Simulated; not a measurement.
**Ti$_{2}$AlC: single-point calculation**

- system: Ti$_{2}$AlC (Amm2, 4 atoms in the cell)
- method: DFT, PBE, plane waves, PAW, no spin polarisation

The structure was made by a generator, so it may or may not be a known phase. Some settings of this run were made unusual or wrong on purpose.

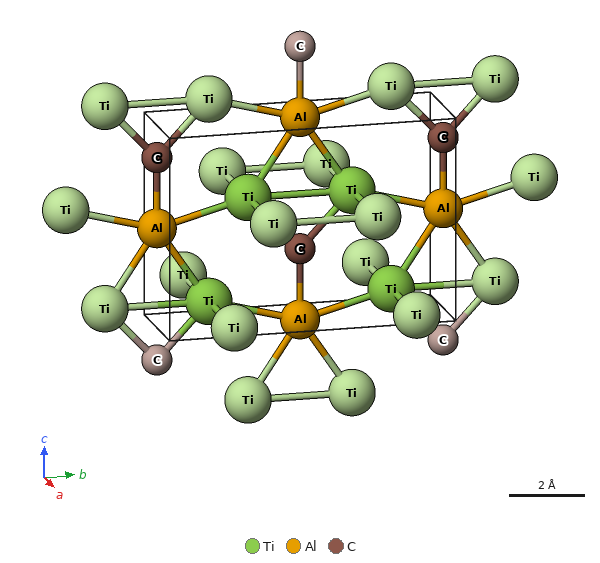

**Figure 1.** The structure as given in the input (ball-and-stick view of the cell 2 times as large as that of the calculation, set on its symmetry axes, seen slightly off an axis; neighbours outside the cell are drawn fainter). An atom can appear more than once, as a periodic image.

**What the run reported**

| quantity | value |
| --- | --- |
| outcome | converged |
| space group (tolerance 0.01 Å) | Amm2 (38) |
| electrons treated | 31 |
| free energy | −5785.3670 eV |
| Fermi energy | 10.563 eV |
| gap on the k-point mesh | none (metallic) |
| pressure | 0.68 GPa |
| largest force (length of the vector) | 0.325 eV/Å |
| hardware | 1 thread of Intel Xeon @ 2.50GHz (Skylake/Cascade Lake), 189 GiB of memory available, shared host |
| wall time | 1.9 min |
| peak memory | 0.81 GiB |

The input was spoiled on purpose: a smearing of electronvolts (`scf.occupations`). So wide a smearing fills empty bands and washes out gaps and moments. The run converged all the same; its numbers are those of the faulty input and shouldn't be used.

**The input**
```yaml
crystal:
  lattice:
    - [2.7194695602, 0.0, 0.0]
    - [0.0, 3.9633719072, 2.8153139241]
    - [0.0, -3.9633719072, 2.8153139241]
  atoms:
    - { symbol: Ti, position: [0.5, 0.9305108048, 0.2937449979] }
    - { symbol: Ti, position: [0.5, 0.2937449979, 0.9305108048] }
    - { symbol: Al, position: [0.5, 0.4913095653, 0.4913095653] }
    - { symbol: C, position: [0.5, 0.8409948918, 0.8409948918] }
basis:
  ecutwfc: 420
kpoints:
  mp_grid: { grid: [16, 10, 10] }
hamiltonian:
  xc: pbe
scf:
  occupations: { method: methfessel_paxton, width: 2.0 }
  max_iter: 75
output:
  forces: true
  eigenvalues: true
  stress: true
```

Command:
```bash
dft run input.yaml --threads 1 --pin off --max-ram 2560MiB --backend cpu --events-out ev --progress --plain --runs-dir out
```

**What the program printed**
```
band count auto-derived: 26 (N_el = 31.0; filled up to band 16; 20 by the electrons, moments and atoms)
Engine: dft, x86_64-unknown-linux-gnu
Pseudopotentials: kind: paw
Pseudopotential: Ti, paw, valence charge 12, recommended cutoff 420 eV (normal), Ti.paw
Pseudopotential: Al, paw, valence charge 3, recommended cutoff 420 eV (normal), Al.paw
Pseudopotential: C, paw, valence charge 4, recommended cutoff 420 eV (normal), C.paw
Functional definition: PBE
  parameter kappa = 0.804
  parameter beta = 0.06672455060314922
  exchange = pbe_x(kappa = kappa, mu = beta*pi^2/3)
  correlation = pbe_c(beta = beta)
Crystal: 4 atoms, lattice volume = 60.688 Å³
Basis set: ecut = 420 eV, 1193 PW (Γ), exchange–correlation on 40×72×72 points (8 copies of the dense FFT grid, shifted against one another)
Bands: 26, of which v1, the nominal top of the filled ones, is band 16 counted from 1 (15 counted from 0)
Symmetry: 4 space group operations
Space group: Amm2 (ITA 38), of the structure as read, at distance tolerance 3.9e-5 Å
k-points: 279 of 1600 (time reversal used)
Non-local potential: Ti, projectors of the file, l = 0: 3, l = 1: 2, l = 2: 3, l = 3: 1
Non-local potential: Al, projectors of the file, l = 0: 2, l = 1: 2, l = 2: 1
Non-local potential: C, projectors of the file, l = 0: 2, l = 1: 2, l = 2: 1
PAW form: soft (Blöchl's): semilocal exchange-correlation on the pseudo side does not see the compensation charge
PAW one-centre angular grid: Ti, 590 points (default); XC on 64 Gauss nodes
PAW one-centre angular grid: Al, 110 points (default); XC on 64 Gauss nodes
PAW one-centre angular grid: C, 110 points (default); XC on 64 Gauss nodes
Initial density: superposition of atomic densities (neutral atoms: chi_scale 0, normalization atom), corrected by the library's trained network
Initial wavefunctions: pseudopotential atomic-orbital guess
Functional: x = pbe(κ = 0.804, μ = 0.2195149727645171), c = pbe(β = 0.06672455060314922)
SCF iter   1: F=—  HF=-5785.379959 eV  |F-HF|=—  |Δ(HF+E_count)|=         —  Δρ=1.08e-2  dr2=8.09e-2  ethr=1.77e-3  ⟨swp⟩=6.8  Hψ=76799  notcnv=0
automatic band count: the SCF goes on with 36 bands, as 26 were too few: the levels above may hold too much charge
preconditioner: auto → Kerker (q_TF=auto, 2.439 Å⁻¹)  [metal: Δε(μ)=0.006 eV  Ē_g=10.988 eV  σ=2.000 eV  W_gap=0.00  n_scr=10 (ndim 8)  ℏωp=18.5 eV  f_vac=0.000  D(μ)=3.52/eV (n_scr^D=36)]
SCF iter   2: F=—  HF=-5785.371016 eV  |F-HF|=—  |Δ(HF+E_count)|=   8.94e-3  S|Δr|=    0.00e0  Δρ=5.99e-3  dr2=2.87e-2  ethr=2.61e-4  ⟨swp⟩=1.0  Hψ=12276  notcnv=0
SCF iter   3: F=—  HF=-5785.367113 eV  |F-HF|=—  |Δ(HF+E_count)|=   3.90e-3  S|Δr|=    0.00e0  Δρ=7.28e-4  dr2=4.43e-4  ethr=9.25e-5  ⟨swp⟩=1.0  Hψ=9439  notcnv=0
SCF iter   4: F=—  HF=-5785.367068 eV  |F-HF|=—  |Δ(HF+E_count)|=   4.55e-5  S|Δr|=    0.00e0  Δρ=2.06e-4  dr2=2.70e-5  ethr=1.43e-6  ⟨swp⟩=2.5  Hψ=11909  notcnv=0
SCF iter   5: F=—  HF=-5785.367032 eV  |F-HF|=—  |Δ(HF+E_count)|=   3.60e-5  S|Δr|=    0.00e0  Δρ=3.84e-5  dr2=8.98e-7  ethr=8.72e-8  ⟨swp⟩=2.5  Hψ=12142  notcnv=0
SCF iter   6: F=-5785.367032 eV  HF=-5785.367032 eV  |F-HF|=9.88e-9  |Δ(HF+E_count)|=   3.89e-8  S|Δr|=    0.00e0  Δρ=1.06e-5  dr2=6.05e-8  ethr=3.23e-10  ⟨swp⟩=8.5  Hψ=42805  notcnv=0
SCF 1 converged in 6 iterations: F = -5785.367032 eV  dr2 = 6.05e-8
  greatest PAW one-centre occupation: 0.999 electrons in one spin orbital (limit 2), on the Ti atom at site 1 (counted from 0), in its partial waves of l = 0
SCF converged after 6 iterations
Stability not checked: this state was not tested for a lower state beside it, because cold or Methfessel-Paxton smearing, or corrected tetrahedra, fill the levels in a way that the test cannot read (fill_not_monotonic; see scf.lower_state_search)
Free energy (F): -5785.367032 eV
Harris-Foulkes:  -5785.367032 eV  (|F-HF|=9.88e-9)
Internal energy: -5785.310986 eV  (E = F + TS)
E sigma→0 (E₀):  -5785.353020 eV
Entropy (-TS):   -0.056046 eV (-14.011 meV/atom)
Fermi energy:    10.562508 eV
--- Per-component energies (eV) ---
  E_band       = -346.666451
  E_kinetic    = 653.045340
  E_local      = -2186.756096  (includes V_loc(G=0)·N_el)
  E_nonlocal   = 56.643635
  E_hartree    = 907.017743
  E_xc         = -281.397456
  E_vxc        = -330.545022  (∫ρ·V_xc dr)
  E_paw        = -2662.448891  (= ΣΔE_a)
  E_vpaw       = -353.094096  (= ΣTr[D̂ρ^β])
  E_aug_tail   = 0.000250  (compensation charges beyond the density's cutoff)
  E_ewald      = -2271.415513
  E_smearing   = -0.056046  (= −TS)
  E_closure    = -0.000000  (closes the sum)
  Σ components = -5785.367032   (vs F -5785.367032, Δ=0.00e0)
--- Forces (eV/Å), atoms counted from 1 ---
  atom   1  Ti     0.00000000    -0.06154027    -0.28647875
  atom   2  Ti     0.00000000     0.06154027    -0.28647875
  atom   3  Al     0.00000000     0.00000000     0.32536833
  atom   4  C      0.00000000     0.00000000     0.24755160
  max |Σ_I F_I| component: 3.76e-5 eV/Å
--- Stress (GPa, compression-positive) ---
        3.273055       0.000000       0.000000
        0.000000      -1.595970       0.000000
        0.000000       0.000000       0.377446
  P = ⅓ Tr σ = 0.6848 GPa (6.848 kbar)
--- Band table (eV; the first three rows and the last of 279) ---
  k-point 0: bands = ["-46.1604", "-46.1084", "-22.5528", "-22.4966", "-22.3321", "-22.3013", "-22.1299", "-22.0948", "-0.7986", "4.1292", "6.8669", "7.4892", "9.1368", "9.2447", "9.7505", "10.0999", "11.7814", "12.3276", "12.7574", "12.8873", "13.0865", "13.4181", "14.3249", "14.3708", "15.0362", "15.2894", "16.7254", "21.5485", "21.7356", "22.4445", "23.3686", "26.1073", "26.4951", "27.2659", "28.1004", "28.1200"]
  k-point 1: bands = ["-46.1594", "-46.1094", "-22.5537", "-22.4934", "-22.3312", "-22.3049", "-22.1292", "-22.0954", "-0.7640", "4.0788", "6.8310", "7.5506", "9.0233", "9.1704", "9.7896", "10.1312", "11.8120", "12.2801", "12.6413", "12.8843", "13.1104", "13.4257", "14.3587", "14.4126", "15.1057", "15.5833", "16.7033", "21.3261", "21.9473", "22.4622", "23.3317", "25.9959", "26.3996", "27.0662", "27.8453", "28.1043"]
  k-point 2: bands = ["-46.1566", "-46.1122", "-22.5564", "-22.4837", "-22.3315", "-22.3126", "-22.1273", "-22.0973", "-0.6702", "3.9426", "6.8137", "7.6099", "8.6303", "9.2183", "9.8153", "10.1803", "11.8869", "12.1727", "12.4588", "12.8734", "13.1583", "13.4489", "14.4383", "14.4444", "15.3931", "16.0535", "16.8448", "21.0261", "22.1893", "22.5129", "23.2184", "25.6232", "26.0109", "26.9078", "27.5121", "27.8150"]
  k-point 278: bands = ["-46.0489", "-46.0465", "-22.7450", "-22.7382", "-22.4697", "-22.4439", "-22.2689", "-22.2041", "1.8193", "6.0494", "7.0689", "7.6844", "7.7639", "9.9534", "10.0597", "10.6245", "10.9696", "11.6476", "11.6673", "12.4729", "12.9074", "13.2035", "13.3162", "14.6930", "15.2894", "15.5116", "17.5863", "20.2056", "21.4577", "22.2092", "23.1086", "23.7252", "23.9111", "24.0780", "25.5069", "26.3346"]
```
